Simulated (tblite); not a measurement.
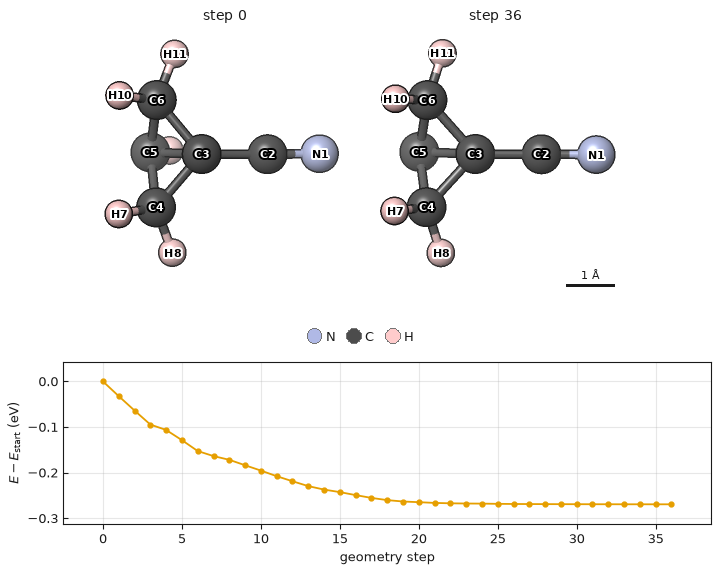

First and last geometry of a relaxation of C₅H₅N, with the history of the run. The picture is a ball-and-stick view, seen from a free direction.

Computed with GFN2-xTB geometry optimisation, gas phase in tblite. 

Question: What do the curves and the structures tell?

Answer: It converged. After 36 geometry steps the energy has fallen by 0.269 eV. The largest move after the best rigid fit is that of an H atom, 0.48 Å. Largest moves by element: H 0.48 Å, N 0.38 Å, C 0.22 Å. Near-neighbour distances that change, for instance: C–C 1.446 → 1.390 Å, C–C 1.470 → 1.508 Å, C–C 1.535 → 1.504 Å, C–C 1.478 → 1.490 Å. Bond angles that change, for instance: C–C–C 116.4° → 134.6°, C–C–H 114.1° → 131.6°, C–C–C 125.1° → 131.9°.

```
step  E − E(0), eV
   0        0.0000
   1       -0.0323
   2       -0.0638
   3       -0.0945
   4       -0.1064
   5       -0.1287
   6       -0.1526
   7       -0.1636
   8       -0.1718
   9       -0.1837
  10       -0.1954
  11       -0.2077
  13       -0.2294
  14       -0.2370
  15       -0.2426
  17       -0.2553
  18       -0.2601
  20       -0.2646
  21       -0.2662
  22       -0.2671
  24       -0.2678
  25       -0.2683
  26       -0.2686
  28       -0.2689
  29       -0.2690
  31       -0.2691
  32       -0.2692
  33       -0.2692
  35       -0.2693
  36       -0.2693
```
